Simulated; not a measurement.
# Sc2Al: a closer look at a trial structure, part 2 of 3

This session takes a relaxed cell of Sc2Al and sets out to see whether it has a gap, which orbitals make up the states near it and how charge is shared, tighten the relaxation, test it by its phonons and get its elastic tensor.

DFT PBE, scalar-relativistic, plane waves, PAW. The steps go on from the part before.

## Step 4: A stricter relaxation, on the response runs' mesh and smearing

The input, input.yaml:

```yaml
crystal:
  lattice:
    - [-1.5839910886, 1.5839910886, 6.3705946496]
    - [1.5839910886, -1.5839910886, 6.3705946496]
    - [1.5839910886, 1.5839910886, -6.3705946496]
  atoms:
    - { symbol: Sc, position: [0.3456925399, 0.3456925399, 0.0] }
    - { symbol: Sc, position: [0.6543074601, 0.6543074601, 0.0] }
    - { symbol: Al, position: [0.0, 0.0, 0.0] }
basis:
  ecutwfc: 420
kpoints:
  mp_grid: { grid: [20, 20, 20] }
hamiltonian:
  xc: pbe
scf:
  occupations: { method: fermi_dirac, width: 0.15 }
output:
  forces: true
  stress: true
  eigenvalues: true
relax:
  adjacent_minimum: "off"
  f_tol: 0.001
  max_steps: 60
  cell: { stress_tol: 0.01 }
```

Command:

```console
> dft run input.yaml --threads 1 --pin off --max-ram 2560MiB --backend cpu --events-out ev --progress --plain --runs-dir out
```

Log:

```text
Warning: RAYON_NUM_THREADS=1 ignored (pool sized by the plan → 1); use --threads N
basis.fft_grid_basis auto: the FFT boxes are laid along the combinations [[1, 0, 1], [0, 1, 1], [0, 0, 1]] of the cell's own vectors, 3.168, 3.168 and 6.753 Å long. The dense box has 24×24×48 points. Along the cell's own vectors, as sized, it would have 48×48×48, 4.00 times as many. Of the 16 symmetry operations that the crystal satisfies within crystal.symmetry.tolerance (time reversal apart; of a slab, those that keep its plane) the dense box along the cell's own vectors carries 16, and the one as laid loses 12 of those. basis.fft_grid_basis: typed keeps the cell's own vectors: state it where this run's energies or levels are differenced outside the engine with another run's, or held beside a run that keeps those vectors.
band count auto-derived: 18 (N_el = 25.0; filled up to band 13; 17 by the electrons, moments and atoms)
Engine: dft, x86_64-unknown-linux-gnu
Pseudopotentials: kind: paw
Pseudopotential: Sc, paw, valence charge 11, recommended cutoff 420 eV (normal), Sc.paw
Pseudopotential: Al, paw, valence charge 3, recommended cutoff 420 eV (normal), Al.paw
Functional definition: PBE
  parameter kappa = 0.804
  parameter beta = 0.06672455060314922
  exchange = pbe_x(kappa = kappa, mu = beta*pi^2/3)
  correlation = pbe_c(beta = beta)
Crystal: 3 atoms, lattice volume = 63.936 Å³
Basis set: ecut = 420 eV, 1241 PW (Γ), FFT grids on a1+a3, a2+a3, a3, exchange–correlation on 48×48×96 points (8 copies of the dense FFT grid, shifted against one another)
Bands: 18, of which v1, the nominal top of the filled ones, is band 13 counted from 1 (12 counted from 0)
Symmetry: 16 space group operations
Space group: I4/mmm (ITA 139), of the structure as read, at distance tolerance 4.0e-5 Å
k-points: 641 of 8000
Non-local potential: Sc, projectors of the file, l = 0: 3, l = 1: 2, l = 2: 3, l = 3: 1
Non-local potential: Al, projectors of the file, l = 0: 2, l = 1: 2, l = 2: 1
PAW form: soft (Blöchl's): semilocal exchange-correlation on the pseudo side does not see the compensation charge
PAW one-centre angular grid: Sc, 590 points (default); XC on 64 Gauss nodes
PAW one-centre angular grid: Al, 110 points (default); XC on 64 Gauss nodes
Initial density: superposition of atomic densities (neutral atoms: chi_scale 0, normalization atom), corrected by the library's trained network
Initial wavefunctions: pseudopotential atomic-orbital guess
Functional: x = pbe(κ = 0.804, μ = 0.2195149727645171), c = pbe(β = 0.06672455060314922)
SCF iter   1: F=—  HF=-4810.154862 eV  |F-HF|=—  |Δ(HF+E_count)|=         —  Δρ=2.66e-3  dr2=3.23e-3  ethr=1.77e-3  ⟨swp⟩=4.8  Hψ=49029  notcnv=0
preconditioner: auto → Kerker (q_TF=auto, 2.333 Å⁻¹)  [metal: Δε(μ)=0.002 eV  Ē_g=3.815 eV  σ=0.150 eV  W_gap=0.00  n_scr=12 (ndim 8)  ℏωp=13.9 eV  f_vac=0.000  D(μ)=2.99/eV (n_scr^D=24)]
SCF iter   2: F=—  HF=-4810.154502 eV  |F-HF|=—  |Δ(HF+E_count)|=   3.60e-4  Δρ=1.49e-3  dr2=1.11e-3  ethr=1.29e-5  ⟨swp⟩=1.6  Hψ=17973  notcnv=0
SCF iter   3: F=—  HF=-4810.154448 eV  |F-HF|=—  |Δ(HF+E_count)|=   5.40e-5  Δρ=2.37e-4  dr2=4.39e-5  ethr=4.42e-6  ⟨swp⟩=1.9  Hψ=13159  notcnv=0
SCF iter   4: F=—  HF=-4810.154416 eV  |F-HF|=—  |Δ(HF+E_count)|=   3.21e-5  Δρ=5.67e-5  dr2=1.75e-6  ethr=1.76e-7  ⟨swp⟩=1.9  Hψ=12736  notcnv=0
iter 5 did not close the SCF: its close was put off for the readings that it lacked (scf_convergence_deferred on its scf_iter line)
SCF iter   5: F=-4810.154416 eV  HF=-4810.154416 eV  |F-HF|=1.50e-8  |Δ(HF+E_count)|=   6.85e-8  Δρ=1.12e-5  dr2=5.30e-8  ethr=6.99e-9  ⟨swp⟩=2.2  Hψ=17214  notcnv=0
SCF iter   6: F=-4810.154416 eV  HF=-4810.154416 eV  |F-HF|=1.56e-10  |Δ(HF+E_count)|=   1.95e-8  Δρ=1.92e-6  dr2=2.16e-9  ethr=2.12e-10  ⟨swp⟩=2.0  Hψ=34310  notcnv=0
SCF 1 converged in 6 iterations: F = -4810.154416 eV  dr2 = 2.16e-9
relax step   1: F+E_penalty+E_count = -4810.15441634 eV  Δ(F+E_penalty+E_count) = +0.000e0 eV  max|allowed force component| = 1.165e-2 eV/Å  Δτ_max = 0.0000 Å  P = +0.254 GPa  Ω = 63.936 Å³  (6 SCF iters, dr2 threshold 1.00e-7 eV, accepted)
Crystal: 3 atoms, lattice volume = 64.287 Å³
Basis set: ecut = 420 eV, 1281 PW (Γ), FFT grids on a1+a3, a2+a3, a3, exchange–correlation on 48×48×96 points (8 copies of the dense FFT grid, shifted against one another)
Initial density: handed on by an earlier stage of this run
Initial wavefunctions: those handed on with the density
iter 1 solved again at ethr=1.96e-7 eV; its pass at ethr=3.10e-3 eV (dr2=4.91e-5 eV) is discarded
SCF iter   1: F=—  HF=-4810.154533 eV  |F-HF|=—  |Δ(HF+E_count)|=         —  Δρ=1.54e-4  dr2=4.97e-5  ethr=1.96e-7  ⟨swp⟩=2.0  Hψ=70804  notcnv=0
preconditioner: auto → Kerker (q_TF=auto, 2.331 Å⁻¹)  [metal: Δε(μ)=0.004 eV  Ē_g=3.809 eV  σ=0.150 eV  W_gap=0.01  n_scr=12 (ndim 8)  ℏωp=13.9 eV  f_vac=0.000  D(μ)=3.00/eV (n_scr^D=24)]
SCF iter   2: F=—  HF=-4810.154496 eV  |F-HF|=—  |Δ(HF+E_count)|=   3.69e-5  Δρ=8.95e-5  dr2=1.60e-5  ethr=1.96e-7  ⟨swp⟩=1.0  Hψ=11548  notcnv=0
SCF iter   3: F=—  HF=-4810.154493 eV  |F-HF|=—  |Δ(HF+E_count)|=   3.13e-6  Δρ=1.74e-5  dr2=3.39e-7  ethr=6.38e-8  ⟨swp⟩=1.9  Hψ=12856  notcnv=0
iter 4 did not close the SCF: its close was put off for the readings that it lacked (scf_convergence_deferred on its scf_iter line)
SCF iter   4: F=-4810.154493 eV  HF=-4810.154493 eV  |F-HF|=1.63e-9  |Δ(HF+E_count)|=   7.80e-8  Δρ=3.63e-6  dr2=8.86e-9  ethr=1.35e-9  ⟨swp⟩=2.0  Hψ=12907  notcnv=0
iter 5 did not close the SCF: its close was put off for the readings that it lacked (scf_convergence_deferred on its scf_iter line)
SCF iter   5: F=-4810.154493 eV  HF=-4810.154493 eV  |F-HF|=4.38e-10  |Δ(HF+E_count)|=   1.00e-9  Δρ=7.57e-7  dr2=7.78e-10  ethr=3.55e-11  ⟨swp⟩=2.4  Hψ=17231  notcnv=0
SCF iter   6: F=-4810.154493 eV  HF=-4810.154493 eV  |F-HF|=1.00e-11  |Δ(HF+E_count)|=  1.17e-10  Δρ=1.66e-7  dr2=1.68e-11  ethr=3.11e-12  ⟨swp⟩=1.0  Hψ=28196  notcnv=0
SCF 2 converged in 6 iterations: F = -4810.154493 eV  dr2 = 1.68e-11
relax step   2: F+E_penalty+E_count = -4810.15449282 eV  Δ(F+E_penalty+E_count) = -7.648e-5 eV  max|allowed force component| = 1.682e-3 eV/Å  Δτ_max = 0.0012 Å  P = -0.125 GPa  Ω = 64.287 Å³  energy of the carried Pulay correction = -7.527e-5 eV  (6 SCF iters, dr2 threshold 1.82e-7 eV, accepted)
Crystal: 3 atoms, lattice volume = 64.169 Å³
Basis set: ecut = 420 eV, 1273 PW (Γ), FFT grids on a1+a3, a2+a3, a3, exchange–correlation on 48×48×96 points (8 copies of the dense FFT grid, shifted against one another)
iter 1 solved again at ethr=6.88e-9 eV; its pass at ethr=3.10e-3 eV (dr2=1.72e-6 eV) is discarded
SCF iter   1: F=—  HF=-4810.154594 eV  |F-HF|=—  |Δ(HF+E_count)|=         —  Δρ=3.25e-5  dr2=1.81e-6  ethr=6.88e-9  ⟨swp⟩=2.0  Hψ=71511  notcnv=0
preconditioner: auto → Kerker (q_TF=auto, 2.332 Å⁻¹)  [metal: Δε(μ)=0.004 eV  Ē_g=3.814 eV  σ=0.150 eV  W_gap=0.01  n_scr=12 (ndim 8)  ℏωp=13.9 eV  f_vac=0.000  D(μ)=2.99/eV (n_scr^D=24)]
SCF iter   2: F=—  HF=-4810.154565 eV  |F-HF|=—  |Δ(HF+E_count)|=   2.93e-5  Δρ=2.17e-5  dr2=8.17e-7  ethr=6.88e-9  ⟨swp⟩=1.0  Hψ=11538  notcnv=0
iter 3 did not close the SCF: its close was put off for the readings that it lacked (scf_convergence_deferred on its scf_iter line)
SCF iter   3: F=-4810.154565 eV  HF=-4810.154565 eV  |F-HF|=6.84e-9  |Δ(HF+E_count)|=   2.19e-7  Δρ=3.67e-6  dr2=1.31e-8  ethr=3.27e-9  ⟨swp⟩=2.0  Hψ=13751  notcnv=0
iter 4 did not close the SCF: its close was put off for the readings that it lacked (scf_convergence_deferred on its scf_iter line)
SCF iter   4: F=-4810.154565 eV  HF=-4810.154565 eV  |F-HF|=5.68e-10  |Δ(HF+E_count)|=   3.86e-9  Δρ=9.43e-7  dr2=8.90e-10  ethr=5.24e-11  ⟨swp⟩=2.0  Hψ=14441  notcnv=0
iter 5 did not close the SCF: its close was put off for the readings that it lacked (scf_convergence_deferred on its scf_iter line)
SCF iter   5: F=-4810.154565 eV  HF=-4810.154565 eV  |F-HF|=2.00e-11  |Δ(HF+E_count)|=  2.26e-10  Δρ=2.36e-7  dr2=5.10e-11  ethr=3.56e-12  ⟨swp⟩=2.9  Hψ=19289  notcnv=0
SCF iter   6: F=-4810.154565 eV  HF=-4810.154565 eV  |F-HF|=1.82e-12  |Δ(HF+E_count)|=  5.46e-12  Δρ=4.55e-8  dr2=1.64e-12  ethr=1.00e-12  ⟨swp⟩=1.0  Hψ=25640  notcnv=0
SCF 3 converged in 6 iterations: F = -4810.154565 eV  dr2 = 1.64e-12
relax step   3: F+E_penalty+E_count = -4810.15456465 eV  Δ(F+E_penalty+E_count) = -7.183e-5 eV  max|allowed force component| = 2.976e-4 eV/Å  Δτ_max = 0.0001 Å  P = -0.000 GPa  Ω = 64.169 Å³  energy of the carried Pulay correction = -4.985e-5 eV  (6 SCF iters, dr2 threshold 4.10e-8 eV, accepted)
Initial wavefunctions: pseudopotential atomic-orbital guess (no wavefunctions were taken with the density)
iter 1 solved again at ethr=3.26e-8 eV; its pass at ethr=3.10e-3 eV (dr2=8.15e-6 eV) is discarded
SCF iter   1: F=—  HF=-4810.154643 eV  |F-HF|=—  |Δ(HF+E_count)|=         —  Δρ=7.73e-6  dr2=2.99e-9  ethr=3.26e-8  ⟨swp⟩=2.9  Hψ=79625  notcnv=0
SCF iter   2: F=—  HF=-4810.154614 eV  |F-HF|=—  |Δ(HF+E_count)|=   2.90e-5  Δρ=4.01e-6  dr2=8.74e-10  ethr=1.20e-11  ⟨swp⟩=2.1  Hψ=20664  notcnv=0
SCF iter   3: F=—  HF=-4810.154614 eV  |F-HF|=—  |Δ(HF+E_count)|=   1.76e-8  Δρ=1.10e-6  dr2=9.16e-11  ethr=3.50e-12  ⟨swp⟩=2.8  Hψ=20503  notcnv=0
iter 4 did not close the SCF: its close was put off for the readings that it lacked (scf_convergence_deferred on its scf_iter line)
SCF iter   4: F=-4810.154614 eV  HF=-4810.154614 eV  |F-HF|=0.00e0  |Δ(HF+E_count)|=   1.25e-9  Δρ=6.54e-8  dr2=8.56e-13  ethr=1.00e-12  ⟨swp⟩=1.5  Hψ=12378  notcnv=0
iter 5 did not close the SCF: its close was put off for the readings that it lacked (scf_convergence_deferred on its scf_iter line)
SCF iter   5: F=-4810.154614 eV  HF=-4810.154614 eV  |F-HF|=0.00e0  |Δ(HF+E_count)|=  1.82e-12  Δρ=1.61e-8  dr2=1.49e-13  ethr=1.00e-12  ⟨swp⟩=1.0  Hψ=11538  notcnv=0
iter 6 did not close the SCF: its close was put off for the readings that it lacked (scf_convergence_deferred on its scf_iter line)
SCF iter   6: F=-4810.154614 eV  HF=-4810.154614 eV  |F-HF|=9.09e-13  |Δ(HF+E_count)|=    0.00e0  Δρ=4.79e-9  dr2=2.47e-14  ethr=1.00e-12  ⟨swp⟩=1.0  Hψ=11538  notcnv=0
iter 7 did not close the SCF: its close was put off for the readings that it lacked (scf_convergence_deferred on its scf_iter line)
SCF iter   7: F=-4810.154614 eV  HF=-4810.154614 eV  |F-HF|=9.09e-13  |Δ(HF+E_count)|=    0.00e0  Δρ=2.02e-9  dr2=4.73e-15  ethr=1.00e-12  ⟨swp⟩=1.0  Hψ=11538  notcnv=0
SCF iter   8: F=-4810.154614 eV  HF=-4810.154614 eV  |F-HF|=9.09e-13  |Δ(HF+E_count)|=    0.00e0  Δρ=8.40e-10  dr2=6.90e-16  ethr=1.00e-12  ⟨swp⟩=1.4  Hψ=26023  notcnv=0
SCF 4 converged in 8 iterations: F = -4810.154614 eV  dr2 = 6.90e-16
relax step   4: F+E_penalty+E_count = -4810.15461405 eV  Δ(F+E_penalty+E_count) = -4.940e-5 eV  max|allowed force component| = 3.027e-4 eV/Å  Δτ_max = 0.0000 Å  P = +0.000 GPa  Ω = 64.169 Å³  stress off target by 2.90e-3 GPa  SCF on the basis re-selected at this cell (its energy is not comparable with the rows above)  (8 SCF iters)
basis re-selected at this cell: Δ(F+E_penalty+E_count) = -4.940e-5 eV, ΔP = +0.000 GPa vs the last step (what re-selecting the basis moved, of the pressure what is left beyond the Pulay correction that the steps carried, after the strain that the cell walked since its last selection, with what the two solves' SCF thresholds leave and, on support functions, any second-order correction that the steps lacked; it is no measure of the basis error at this ecutwfc). This SCF's stress stands 2.90e-3 GPa from its target on what of the cell is left free (relax.cell.stress_tol is 1.00e-2 GPa) and its largest allowed force component is 3.03e-4 eV/Å (relax.f_tol is 1.00e-3 eV/Å): within both
SCF converged after 8 iterations
Free energy (F): -4810.154614 eV
Harris-Foulkes:  -4810.154614 eV  (|F-HF|=9.09e-13)
Internal energy: -4809.931898 eV  (E = F + TS)
E sigma→0 (E₀):  -4810.043256 eV
Entropy (-TS):   -0.222716 eV (-74.239 meV/atom)
Fermi energy:    9.093384 eV
--- Per-component energies (eV) ---
  E_band       = -326.502714
  E_kinetic    = 544.091489
  E_local      = -1849.168748  (includes V_loc(G=0)·N_el)
  E_nonlocal   = 176.718387
  E_hartree    = 662.423781
  E_xc         = -248.196797
  E_vxc        = -286.998228  (∫ρ·V_xc dr)
  E_paw        = -2378.520475  (= ΣΔE_a)
  E_vpaw       = -235.993193  (= ΣTr[D̂ρ^β])
  E_aug_tail   = 0.000018  (compensation charges beyond the density's cutoff)
  E_ewald      = -1717.279553
  E_smearing   = -0.222716  (= −TS)
  E_closure    = -0.000000  (closes the sum)
  Σ components = -4810.154614   (vs F -4810.154614, Δ=0.00e0)
--- Forces (eV/Å), atoms counted from 1 ---
  atom   1  Sc     0.00000000     0.00000000     0.00030269
  atom   2  Sc     0.00000000     0.00000000    -0.00030269
  atom   3  Al     0.00000000    -0.00000000    -0.00000000
  max |Σ_I F_I| component: 1.08e-19 eV/Å
--- Stress (GPa, compression-positive) ---
       -0.001394      -0.000000       0.000000
       -0.000000      -0.001394       0.000000
        0.000000      -0.000000       0.002896
  P = ⅓ Tr σ = 0.0000 GPa (0.000 kbar)
--- Band table (eV; the first three rows and the last of 641) ---
  k-point 0: bands = ["-40.3057", "-40.2721", "-19.0321", "-18.8332", "-18.8094", "-18.8094", "-18.7574", "-18.7574", "1.5236", "5.8494", "6.4333", "8.9339", "9.5394", "10.5673", "10.7899", "11.3215", "11.3215", "11.6670"]
  k-point 1: bands = ["-40.3039", "-40.2711", "-19.0290", "-18.8427", "-18.8160", "-18.8054", "-18.7653", "-18.7630", "1.5992", "5.9269", "6.4882", "8.9670", "9.5222", "10.4544", "10.6689", "11.2603", "11.4982", "11.6079"]
  k-point 2: bands = ["-40.2987", "-40.2682", "-19.0202", "-18.8626", "-18.8349", "-18.8015", "-18.7878", "-18.7793", "1.8232", "6.1523", "6.6475", "9.0650", "9.4498", "10.2234", "10.4912", "11.0900", "11.4802", "11.7781"]
  k-point 640: bands = ["-40.3047", "-40.2731", "-19.0113", "-18.8547", "-18.8106", "-18.8106", "-18.7562", "-18.7562", "1.8107", "4.3557", "7.9559", "8.7628", "9.7861", "9.9848", "10.9054", "10.9054", "11.7095", "12.3779"]
--- Relaxed structure (3 steps of the walk, 3 accepted, 1 SCFs on fresh bases) ---
  F+E_penalty+E_count = -4810.15461405 eV   max|allowed force component| = 3.027e-4 eV/Å   (the final SCF, on the basis selected at the relaxed cell)
  cell:  # Å, volume = 64.1685 Å³
    - [-1.5857820831727136, 1.5857820831727136, 6.3793317699717536]
    - [1.5857820831727136, -1.5857820831727136, 6.3793317699717536]
    - [1.5857820831727136, 1.5857820831727136, -6.3793317699717536]
  atoms:
    - { symbol: Sc, position: [0.3455947758168087, 0.3455947758168087, -1.594238117146003e-35] }
    - { symbol: Sc, position: [0.6544052241831912, 0.6544052241831912, -1.6266049838540964e-35] }
    - { symbol: Al, position: [6.382070074221285e-21, 6.3820700742213174e-21, 2.616182280268693e-35] }
```

Wall time 44 s (1 thread of AMD EPYC 9R45 (Zen 5), shared host); peak memory 0.94 GiB.

The steps of the relaxation:

| step | energy from step 1 (eV/cell) | largest force component (eV/Å) | pressure (GPa) | volume (Å³) |
| --- | --- | --- | --- | --- |
| 1 | 0.0000 | 0.0117 | 0.25 | 63.94 |
| 2 | -0.0001 | 0.0017 | -0.12 | 64.29 |
| 3 | -0.0001 | 0.0003 | 0.00 | 64.17 |
| 4 | -0.0002 | 0.0003 | 0.00 | 64.17 |

Step 1 is the start. Step 4 repeats the geometry before it on a plane-wave basis chosen anew for that cell, so its energy need not be comparable with the rows above.

Lengths and angles in the start's conventional setting:

|  | before | after | change |
| --- | --- | --- | --- |
| a (Å) | 3.168 | 3.172 | +0.1 % |
| b (Å) | 3.168 | 3.172 | +0.1 % |
| c (Å) | 12.741 | 12.759 | +0.1 % |
| volume (Å³/atom) | 21.31 | 21.39 | +0.4 % |
| shortest distance (Å) | 2.981 | 2.985 | +0.2 % |
| space group (0.01 Å) | I4/mmm | I4/mmm | same |

The run keeps the 16 symmetry operations of the start, so it could not have lowered the symmetry.

## Step 5: Changing settings: ecutwfc 250 eV

input.yaml: that of step 4 with these lines changed.

```diff
@@ -10,3 +10,3 @@
 basis:
-  ecutwfc: 420
+  ecutwfc: "250 eV"
 kpoints:
@@ -19,4 +19,4 @@
   forces: true
+  eigenvalues: true
   stress: true
-  eigenvalues: true
 relax:
```

Command:

```console
> dft run input.yaml --threads 1 --pin off --max-ram 2560MiB --backend cpu --events-out ev --progress --plain --runs-dir out
```

Log, cut to the lines that bear on the results:

```text
Warning: basis.ecutwfc = 250 eV is below the records' recommended 420 eV, and the density's cutoff is lower with it unless basis.ecutrho_ratio is high enough to keep the records' density cutoff: compare with a run at a higher cutoff
Warning: RAYON_NUM_THREADS=1 ignored (pool sized by the plan → 1); use --threads N
[...]
band count auto-derived: 18 (N_el = 25.0; filled up to band 13; 17 by the electrons, moments and atoms)
[...]
[... 2 set-up lines as earlier in the session ...]
[...]
  F+E_penalty+E_count = -4809.44471180 eV   max|allowed force component| = 2.199e-4 eV/Å   (the final SCF, on the basis selected at the relaxed cell)
  cell:  # Å, volume = 64.5038 Å³
    - [-1.5854429113255704, 1.5854429113255704, 6.415408935386068]
    - [1.5854429113255704, -1.5854429113255704, 6.415408935386068]
    - [1.5854429113255704, 1.5854429113255704, -6.415408935386068]
  atoms:
    - { symbol: Sc, position: [0.3452892464470385, 0.3452892464470385, 5.506078608456434e-35] }
    - { symbol: Sc, position: [0.6547107535529615, 0.6547107535529615, 1.1942490508490683e-34] }
    - { symbol: Al, position: [3.545594485678428e-21, 3.545594485678473e-21, -8.792509736182908e-35] }
```

It took 3.1 min on 1 thread of AMD EPYC 9R45 (Zen 5), shared host; peak memory 0.66 GiB.

| run | ending | energy change | pressure (GPa) | gap (eV) | force (eV/Å) | cycles | time |
| --- | --- | --- | --- | --- | --- | --- | --- |
| step 4 | converged | 0 | 0.0 | 0.00 | 0.00 | 26 | 44 s |
| variant | converged | +236.6 meV/atom | 0.0 | 0.00 | 0.00 | 204 | 3.1 min |

Changing the cutoff moves the energy by +236.6 meV/atom, and the final volume goes from 64.17 to 64.50 Å³. The lower cutoff gives the higher energy: the smaller basis describes the state less well. The log warns that the cutoff is under what these potentials recommend, so the shift is basis error. Cost: 204 SCF cycles against 26, 3.1 min against 44 s. These settings are too coarse to quote as the system's properties.

## Step 6: Linear response at Γ

The input, input.yaml:

```yaml
crystal:
  lattice:
    - [-1.5857820832, 1.5857820832, 6.37933177]
    - [1.5857820832, -1.5857820832, 6.37933177]
    - [1.5857820832, 1.5857820832, -6.37933177]
  atoms:
    - { symbol: Sc, position: [0.3455947758, 0.3455947758, 0.0] }
    - { symbol: Sc, position: [0.6544052242, 0.6544052242, 0.0] }
    - { symbol: Al, position: [0.0, 0.0, 0.0] }
basis:
  ecutwfc: 420
kpoints:
  mp_grid: { grid: [20, 20, 20] }
hamiltonian:
  xc: pbe
scf:
  occupations: { method: fermi_dirac, width: 0.15 }
output:
  eigenvalues: true
phonons:
  method: dfpt
  eigenvectors: true
```

Command:

```console
> dft run input.yaml --threads 1 --pin off --max-ram 2560MiB --backend cpu --events-out ev --progress --plain --runs-dir out
```

Log, cut to the lines that bear on the results:

```text
Warning: RAYON_NUM_THREADS=1 ignored (pool sized by the plan → 1); use --threads N
band count auto-derived: 18 (N_el = 25.0; filled up to band 13; 17 by the electrons, moments and atoms)
zone centre: on kpoints.mp_grid the ground state, and the responses unless they are solved on pairs of k-points, stand on 1166 of the mesh's 8000 k-points, reduced under 4 symmetry operations, with k and −k counted as one. Each operation leaves every solved displacement unchanged or reverses it
[...]
  k mesh reduced under 4 symmetry operations, with k and −k counted as one. Each operation leaves every solved displacement unchanged or reverses it
  ASR residual: 2.015e-3 → 0.000e0 eV/Å²; symmetrization residual: 8.219e-6 eV/Å²
  ASR residual per site (eV/Å²): 2.02e-3 2.02e-3 3.69e-5
  Γ frequencies (cm⁻¹): 0.00 0.00 0.00 173.22 173.22 197.87 236.47 236.47 271.12
  non-analytic LO–TO correction: not included (Born effective charges unavailable; polar crystals: no LO–TO splitting at Γ)
```

Wall time 13 min (1 thread of AMD EPYC 9R45 (Zen 5), shared host); peak memory 1.8 GiB.

The optical modes at Γ, the three translations left out (i: imaginary):

```
cm⁻¹  modes
 173      2
 198      1
 236      2
 271      1
```

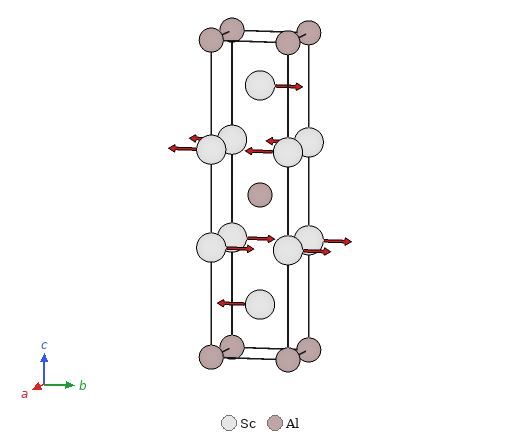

Displacements in the lowest optical mode (173 cm⁻¹), as red arrows in proportion to each atom's move. It is one member of a degenerate level, so its direction within the level is arbitrary.

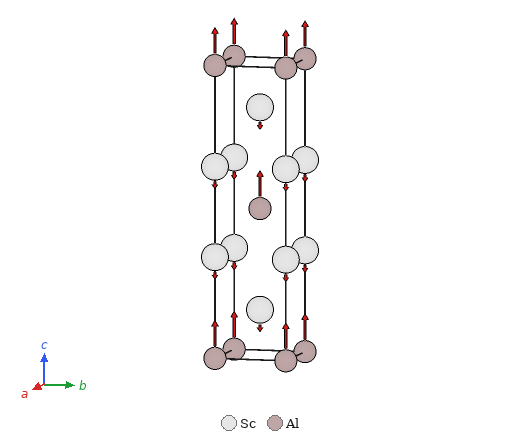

Displacements in the highest mode (271 cm⁻¹), as red arrows in proportion to each atom's move.

(Part 2 of 3 ends here.)
